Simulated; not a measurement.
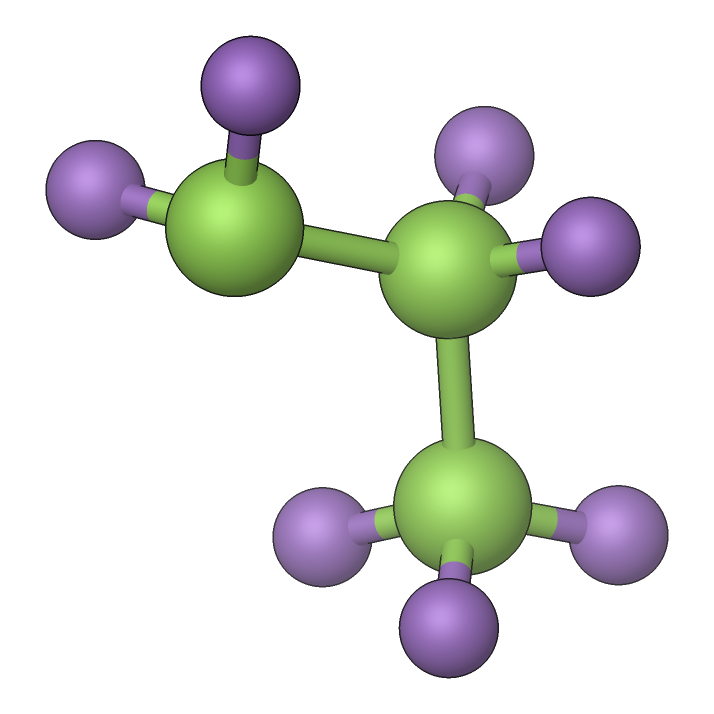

Ball-and-stick drawing of a structure. Every bond is drawn as one stick, whatever its order. Colours: carbon green, hydrogen purple.

The species has charge −1 and is a spin singlet. Computed geometry: PBE0-D4/def2-TZVPD optimisation. No frequency run is at hand to confirm it as a minimum.

Identify the structure.

Formula C3H7(-). As SMILES it reads `[CH2-]CC`. It has no ring. This geometry has C1 symmetry. Coordination: 1 C trigonal pyramidal; 2 C tetrahedral.

Timing: the PBE0-D4/def2-TZVPD relaxation behind this (10 atoms in its input) took 14 s of wall time on 2 threads of AMD EPYC 9B45. The host was shared with other jobs. The program was a development build.
